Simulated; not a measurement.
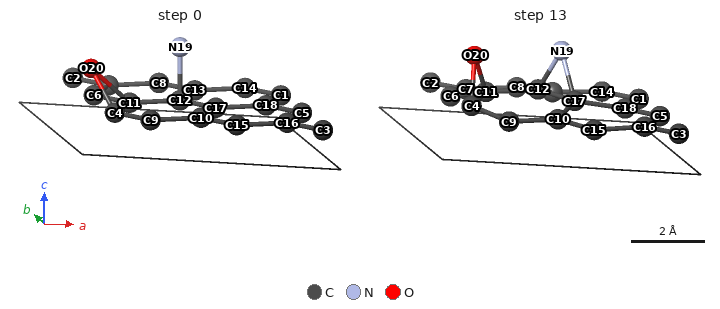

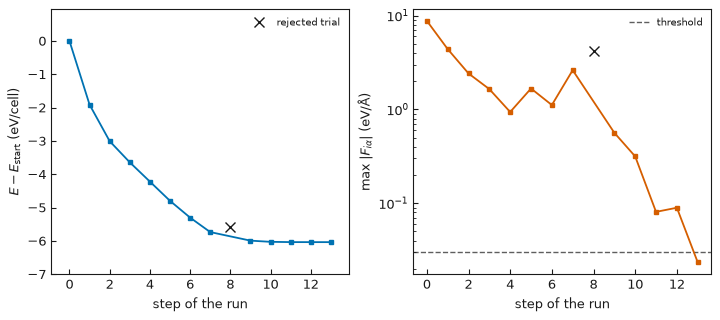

First and last geometry of a relaxation of a slab of composition C18NO, with the history of the run. A ball-and-stick model of the cell of the calculation, outlined in the plane, without the vacuum (origin shifted), seen slightly off an axis.

It is NO on graphene monolayer, set down by a guess. The run was meant to prepare an end point of a later path (dissociation) calculation, from a guessed geometry; whether the relaxed structure still is that end point isn't judged here.

Theory: DFT LDA, scalar-relativistic, plane waves, PAW. (plane-wave cutoff 420 eV; k-point mesh 2 × 2 × 1; occupations gaussian; smearing width 0.02 eV; collinear spin; atoms relaxed in a fixed cell; force threshold 0.03 eV/Å; at most 60 steps)

### Read the history and describe the run.

It converged. The largest moves relative to the structure's centre, 0.74 Å, are those of N19 and O20. N19 goes within the plane. By element the largest moves are N 0.74 Å, O 0.74 Å, C 0.31 Å. The cell stays as it was. Some distances before and after: C3–O20 1.669 → 2.371 Å, C17–N19 2.061 → 1.459 Å, C11–O20 1.669 → 1.430 Å, C12–C17 1.424 → 1.499 Å. New near contacts form, among them: C17–N19 (2.06 → 1.46 Å). Among the angles between lasting bonds that change: C3–C4–O20 70.9° → 109.2°, C6–C11–O20 81.8° → 114.6°, C17–C12–N19 90.0° → 59.3°. The energy falls by 6.037 eV per cell of the calculation in 12 accepted moves (13 points after the start). Largest force component: 8.8 eV/Å at the start, 0.024 eV/Å at the end. The line search rejected the trial step at point 8 of the run, counted from 0. Cost: 76 s on 2 threads of INTEL(R) XEON(R) PLATINUM 8581C CPU @ 2.10GHz (Emerald Rapids), with other jobs on the host, peak memory 1 GiB.

```csv
step,"E − E(0), meV/atom","largest force component, eV/Å",note
0,0.00,8.8007,
1,-95.61,4.4006,
2,-150.39,2.4188,
3,-182.11,1.6467,
4,-211.01,0.9394,
5,-239.88,1.6716,
6,-265.05,1.1145,
7,-286.75,2.6205,
8,-279.76,4.1451,rejected
9,-299.61,0.5634,
10,-301.40,0.3156,
11,-301.81,0.0809,
12,-301.84,0.0896,
13,-301.86,0.0235,
```

Limits of the set-up: the periodic images lie only 7.4 Å apart, so the values are limited by the cell's size.
